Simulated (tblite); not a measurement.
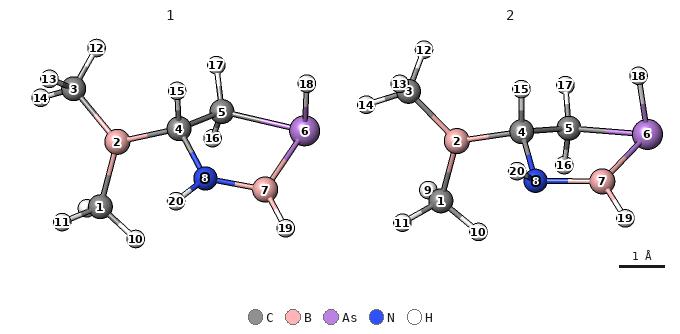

Two geometries of C$_{4}$H$_{12}$AsB$_{2}$N, drawn at one scale. One is the start of a relaxation, the other its converged end. The picture is a ball-and-stick view, seen at a tilt.

Theory: GFN2-xTB geometry optimisation, gas phase in tblite. 

Question: Which one is relaxed?

Answer: Structure 1 is the relaxed one. Over 122 geometry steps the energy falls by 103.7 kJ/mol. The largest move after the best rigid fit is that of H20, 0.80 Å. By element the largest moves are H 0.80 Å, C 0.44 Å, B 0.33 Å, N 0.24 Å, As 0.19 Å. Some distances before and after: B7–N8 1.517 → 1.372 Å, C5–As6 1.961 → 1.998 Å, N8–H20 1.045 → 1.010 Å, As6–H18 1.560 → 1.524 Å. Bond angles that change, for instance: B7–N8–H20 107.5° → 124.8°, C4–N8–B7 106.6° → 121.6°, As6–B7–H19 121.9° → 130.1°. Among other motions, torsion angles change about B2–C4 by about 30°, B2–C3 by about 20°.

Cost: the GFN2-xTB geometry optimisation behind this (20 atoms in its input) took 0.76 s (wall time) on one thread of Arm Neoverse V2, with a peak memory of 0.18 GiB. The host was shared with other jobs.
